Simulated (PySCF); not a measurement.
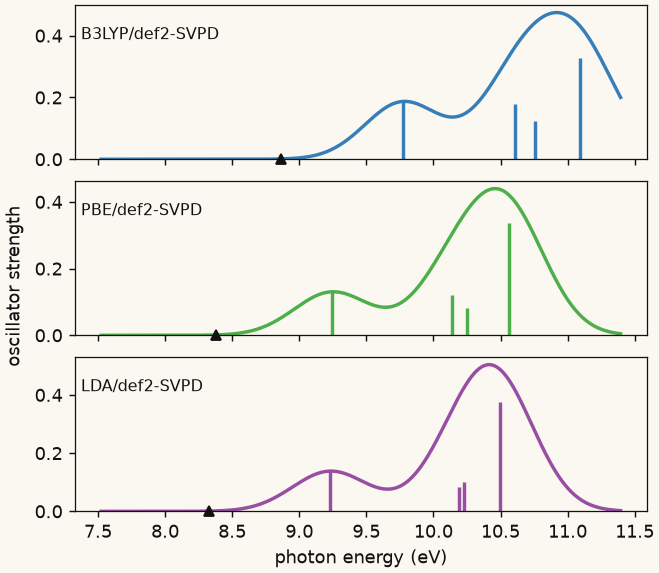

Vertical TDDFT spectra of C₂H₆, SMILES CC at one geometry and several levels (PySCF, at a PBE0-D3(BJ)/def2-SVP geometry (no frequency check)); sticks with Gaussians of 1/e half-width 0.40 eV, the triangle marks S1, which has the same leading orbital pair at all these levels. Only the lowest states were computed, so the high end is incomplete. States within 0.01 eV of each other are merged, with their strengths summed. The highest state may be half of a pair whose partner wasn't computed.

**Order the levels by their S1 energy.**

From lowest to highest: LDA/def2-SVPD 8.32 eV, PBE/def2-SVPD 8.38 eV, B3LYP/def2-SVPD 8.86 eV; a spread of 0.54 eV.

Caveats, for all or some of the runs: core orbitals are frozen in the response; states above the negative HOMO energy depend on the basis.

Wall time of the runs with 8 atoms in the input: TDDFT LDA/def2-SVPD, 9.6 s; TDDFT PBE/def2-SVPD, 16 s; TDDFT B3LYP/def2-SVPD, 16 s. They ran on one thread of Arm Neoverse N1. Each time covers all that its run computed. The hosts were shared, so the times are rough.
